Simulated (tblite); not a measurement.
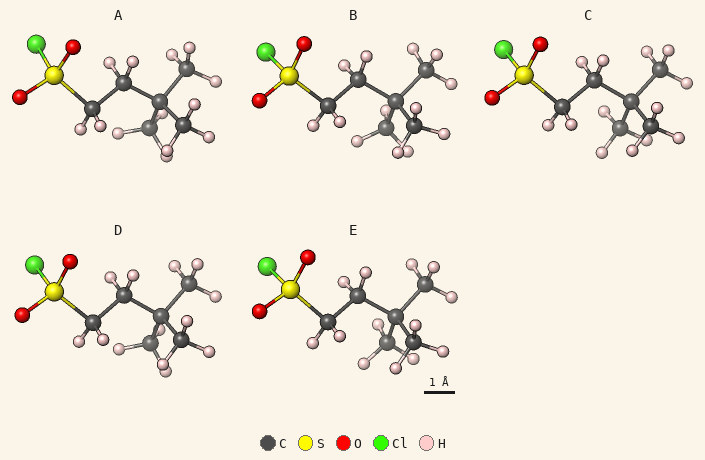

5 geometries from one relaxation of C6H13ClO2S, in shuffled order. A ball-and-stick model, seen at a tilt.

These are results of tblite, GFN2-xTB geometry optimisation, gas phase, not measurements. 

### Put them in the order of the run, from the start to the converged end.

A, D, B, E, C. They are steps 0, 32, 53, 68, 127, at +0.974 eV, +0.121 eV, +0.077 eV, +0.019 eV relative to the last. After 127 geometry steps the energy has fallen by 0.974 eV. An H atom moves most after the best rigid fit: 0.96 Å. Largest moves by element: H 0.96 Å, Cl 0.20 Å, O 0.15 Å, C 0.12 Å, S 0.06 Å. Some distances before and after: O–S 1.505 → 1.427 Å, C–C 1.480 → 1.543 Å, C–H 1.130 → 1.092 Å, Cl–S 2.070 → 2.041 Å. Among the angles between lasting bonds that change: H–C–H 114.2° → 108.8°, O–S–O 113.4° → 118.7°, H–C–H 102.5° → 107.6°. Groups turn about C–C by about 55°.
